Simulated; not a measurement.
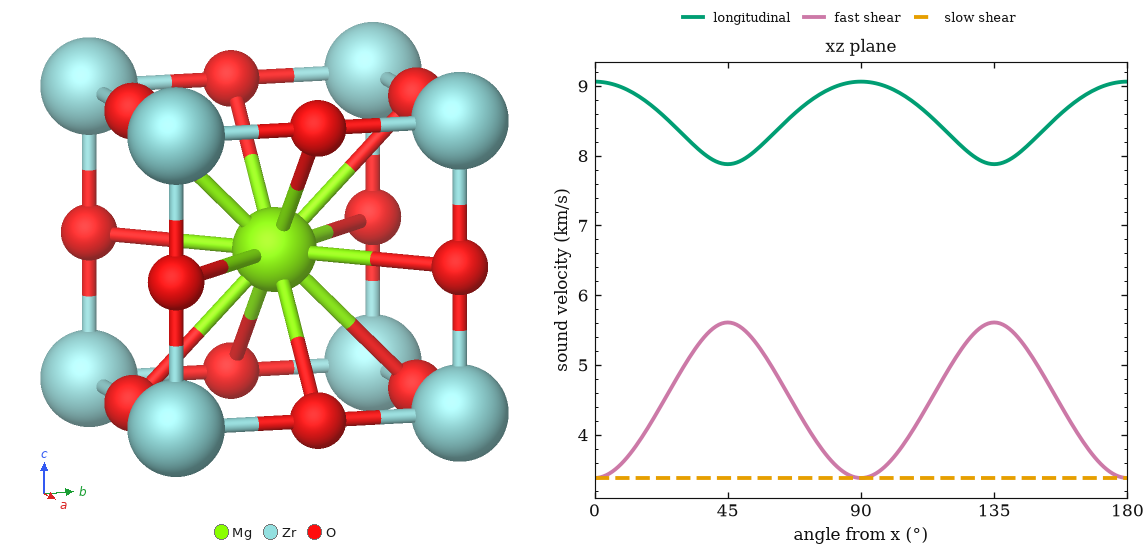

The picture above shows the sound velocities against the direction of travel in the xz plane, from the elastic constants and the density for MgZrO₃, space group Pm-3m (No. 221) (cell built by us, not taken from a database). The cell is drawn beside the plot.

Starting cell:
```
CELL_PARAMETERS angstrom
4.10581 0.00000 0.00000
0.00000 4.10581 0.00000
0.00000 0.00000 4.10581
ATOMIC_POSITIONS crystal
Mg 0.50000 0.50000 0.50000
Zr 0.00000 0.00000 0.00000
O 0.50000 0.00000 0.00000
O 0.00000 0.50000 0.00000
O 0.00000 0.00000 0.50000
```

Method: elastic stress-strain coefficients at zero temperature from small strains of the given cell, Voigt order xx yy zz yz xz xy, Cartesian axes of the cell vectors; plane waves with PAW datasets, Γ-centred k mesh. Level: PBE, no spin polarisation.

wave cutoff 420 eV; k mesh 8×8×8; occupations fixed; ions relaxed; strain amplitude 0.002.

Q: How fast does sound travel along the Cartesian axes?

A: Along x the longitudinal wave runs at 9.06 km/s and the transverse ones at 3.38 and 3.38 km/s, the same along y and z; along x + y they run at 7.88, 5.61 and 3.38 km/s (density 3.92 g/cm³).

Limits of the calculation: cell is a saddle point at the zone centre.

Time and hardware: the PBE elastic-constant run behind this (5 atoms in its input) took 75 s on one thread (processor not recorded). The program was a development build.
